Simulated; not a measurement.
# Vibrational modes of InBi

InBi in the hexagonal space group P6₃/mmc, a = 4.182 Å and c = 7.899 Å. Drawn is one of the zone-centre modes. The arrows give direction and relative size of each atom's displacement. Modes computed with PBEsol by linear response (a plane-wave cutoff of 420 eV and 12 × 12 × 6 k-points), at the computed lattice constants.

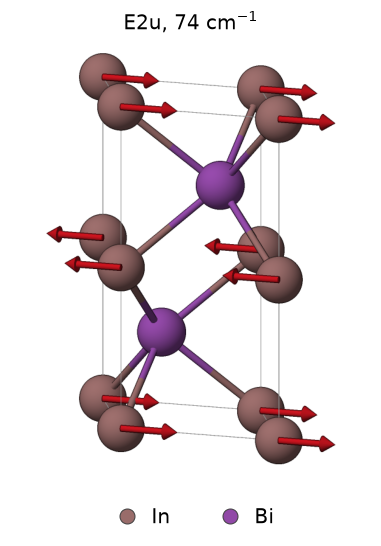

The E2u mode at 74 cm⁻¹ is twofold, so the motion can also point elsewhere; in it the Bi atoms stay at rest and the In atoms move.

Away from the zone centre this structure has imaginary frequencies with PBEsol, so it isn't stable at this level.

This is a hypothetical crystal: its structure was drawn up for calculations, not measured.

Run time: 61 s on 4 threads of Intel Xeon 6975P-C (Granite Rapids), shared host (DFPT phonons, PBEsol, InBi, 4 atoms, k-mesh 12×12×6, cutoff 420 eV).
